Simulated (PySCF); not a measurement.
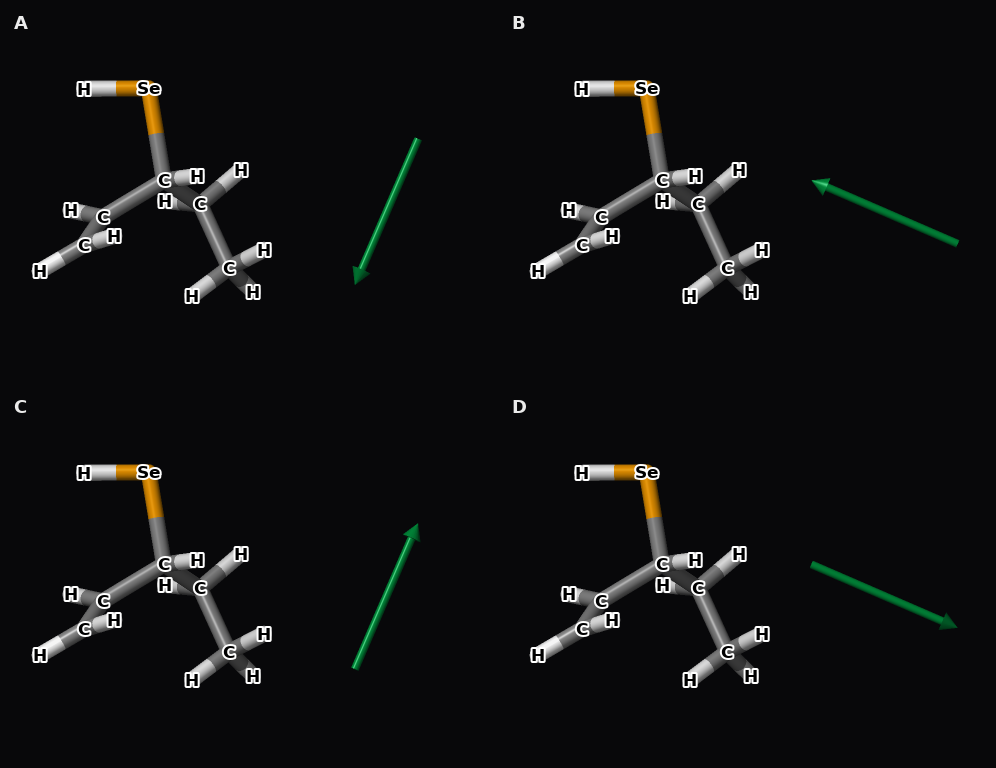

The same molecule four times, each with an arrow. Geometry: a frame of a GFN2-xTB molecular-dynamics simulation, not a minimum. Level of theory: PBE0/pcSseg-1, gas phase (PySCF 2.14.0).

Question: Which arrow points along the dipole moment, from the negative to the positive end?

Answer: A. The dipole moment is 1.45 D.

Time and hardware: the PBE0/pcSseg-1 NMR shielding run behind this (16 atoms in its input) took 63 s on one thread (processor not recorded).
